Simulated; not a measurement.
# Layer-resolved density of states of Ga₂STe monolayer

The density of states of Ga₂STe monolayer, projected onto the atoms of each layer (LDA, 42 × 42 k-points in the plane). Symbols along the top name the layers, the dashed line is the valence edge. The brightest or darkest 1 % of values share one colour.

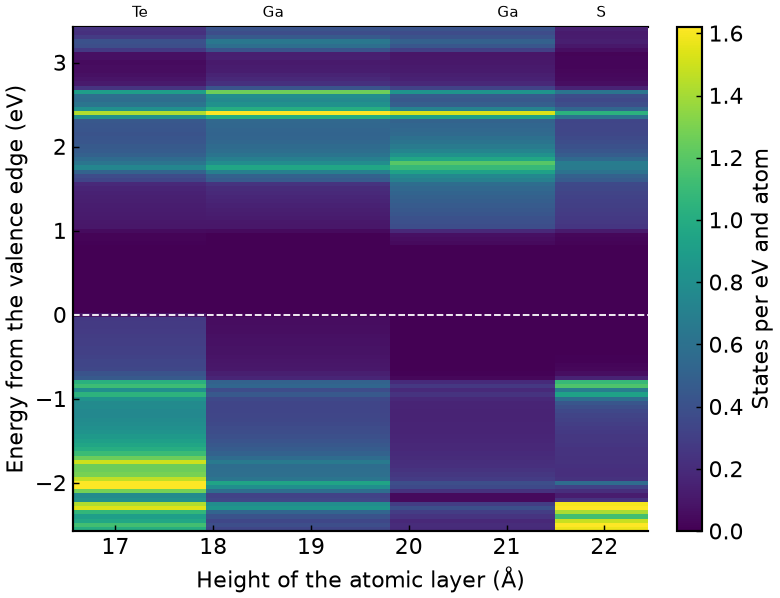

On this mesh of k-points the gap is 0.83 eV, and no layer has states in it. In the top 1 eV of the valence band the Te layer at 17.2 Å has the most states per atom (0.42 per eV), in the lowest 1 eV of the conduction band the Ga layer at 21.0 Å (0.48). Spin–orbit coupling is left out. The sheet is a model: the run doesn't tell whether it can be made.

Values given without a source come from calculations.

Cost of the run (SCF, bands and DOS, LDA, Ga2TeS, 4 atoms, k-mesh 42×42×1, cutoff 420 eV): 59 s of wall time on 4 threads of AMD EPYC 9R14 (Zen 4), shared host.
